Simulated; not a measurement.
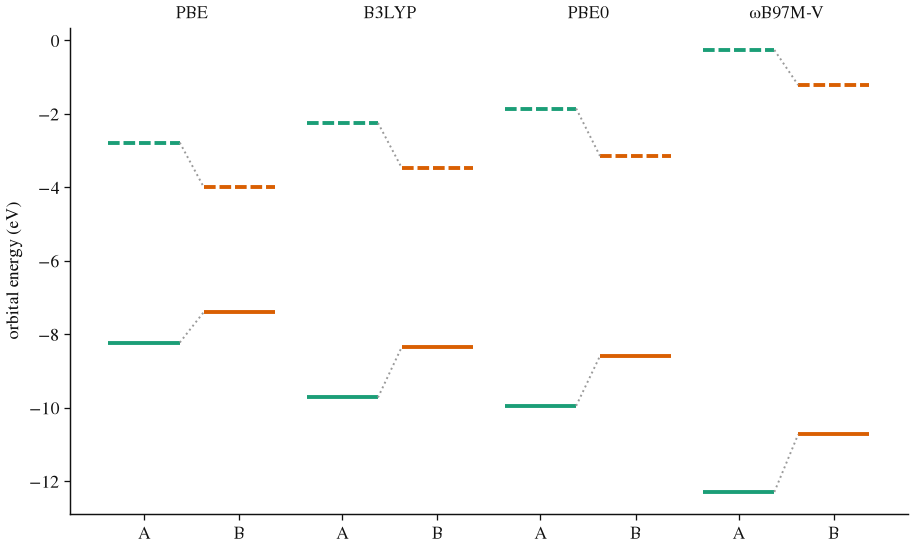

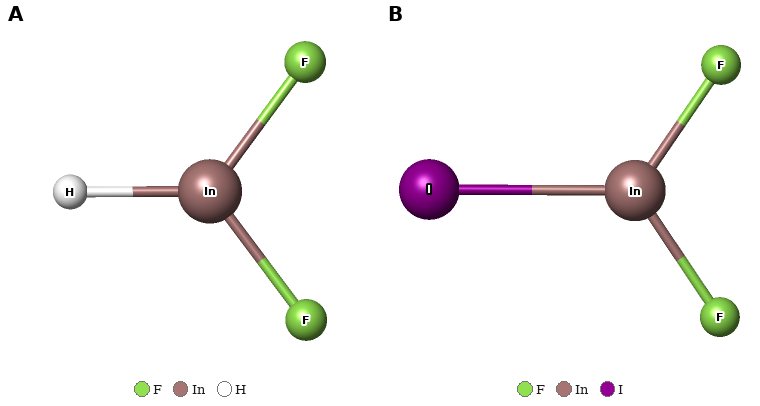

One change: A, InHF₂ (SMILES [F][InH][F]), becomes B, InIF₂ (SMILES [F][In]([F])[I]). H on In is replaced by I. HOMO (solid) and LUMO (dashed) computed in def2-TZVPP at PBE0-D4/def2-TZVP geometries, both minima by their frequencies, gas phase.

Question: What does the change do to HOMO and LUMO?

Answer: PBE: the HOMO rises by 0.82 eV, the LUMO falls by 1.20 eV, and the separation goes from 5.44 to 3.42 eV. B3LYP: the HOMO rises by 1.38 eV, the LUMO falls by 1.23 eV, and the separation goes from 7.48 to 4.88 eV. PBE0: the HOMO rises by 1.36 eV, the LUMO falls by 1.29 eV, and the separation goes from 8.10 to 5.45 eV. ωB97M-V: the HOMO rises by 1.57 eV, the LUMO falls by 0.95 eV, and the separation goes from 12.03 to 9.51 eV.

Question: Do the functionals agree on the effect?

Answer: They agree on the direction for both levels; the HOMO shift lies between 0.82 and 1.57 eV and the LUMO shift between −1.29 and −0.95 eV, while the separations themselves differ by up to 6.6 eV between functionals.

Caveats: core potentials past krypton; spin-orbit coupling is left out, and with In and I it can shift these values.
